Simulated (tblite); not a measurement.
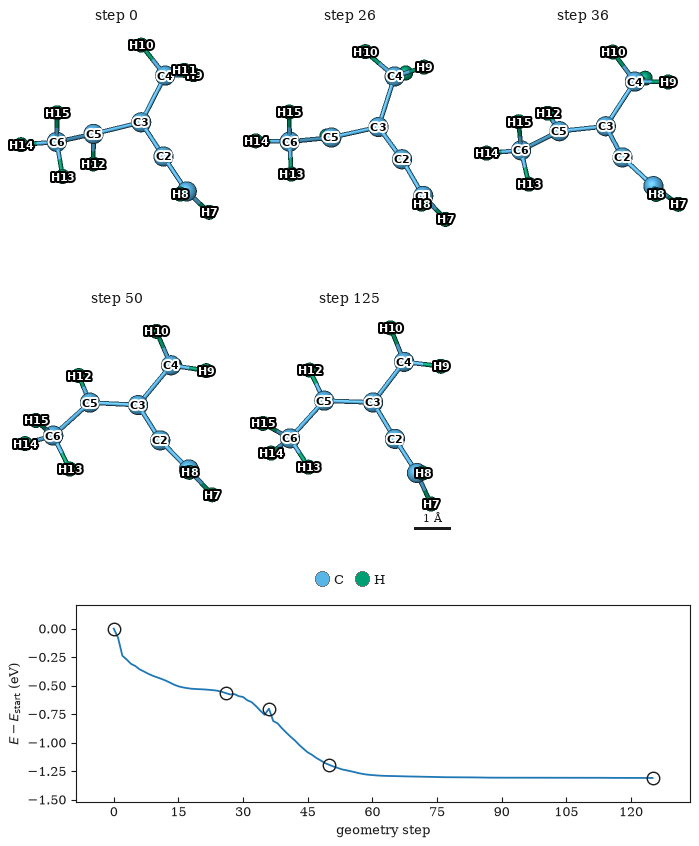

Frames of a relaxation of C$_{6}$H$_{9}$ (multiplicity 2), marked on the history of the run. Style: ball-and-stick. Shown at a tilt.

Method: GFN2-xTB geometry optimisation, gas phase (tblite). 

Question: Describe the path.

Answer: Over 125 geometry steps the energy falls by 1.310 eV. H12 moves most after the best rigid fit: 2.31 Å. By element the largest moves are H 2.31 Å, C 0.68 Å. Near-neighbour distances that change, for instance: C3–C5 1.477 → 1.385 Å, C2–C3 1.284 → 1.346 Å, C4–H9 1.134 → 1.087 Å, C3–C4 1.469 → 1.513 Å. Among the angles between lasting bonds that change: H7–C1–H8 129.8° → 114.8°, C3–C5–C6 112.7° → 124.3°, C2–C1–H7 114.6° → 122.6°. From step 0 to 26: H12 moves most (0.81 Å), energy −0.565 eV. From step 26 to 36: H12 moves most (0.76 Å), energy −0.136 eV. From step 36 to 50: H12 moves most (0.69 Å), energy −0.493 eV. From step 50 to 125: H7 moves most (0.48 Å), energy −0.115 eV.

```tsv
step	E − E(0), eV
0	0.0000
1	-0.0801
2	-0.2377
3	-0.2708
4	-0.3086
5	-0.3279
6	-0.3570
7	-0.3757
8	-0.3959
9	-0.4123
10	-0.4265
16	-0.5150
22	-0.5361
28	-0.5745
34	-0.7194
40	-0.9108
46	-1.1069
52	-1.2224
58	-1.2761
64	-1.2925
71	-1.2984
77	-1.3032
83	-1.3048
89	-1.3072
95	-1.3075
101	-1.3077
107	-1.3081
113	-1.3083
119	-1.3093
125	-1.3096
```

The GFN2-xTB geometry optimisation behind this (15 atoms in its input) took 0.65 s of wall time on one thread of Arm Neoverse V1, with a peak memory of 0.18 GiB. The host was shared with other jobs, which can slow a run.
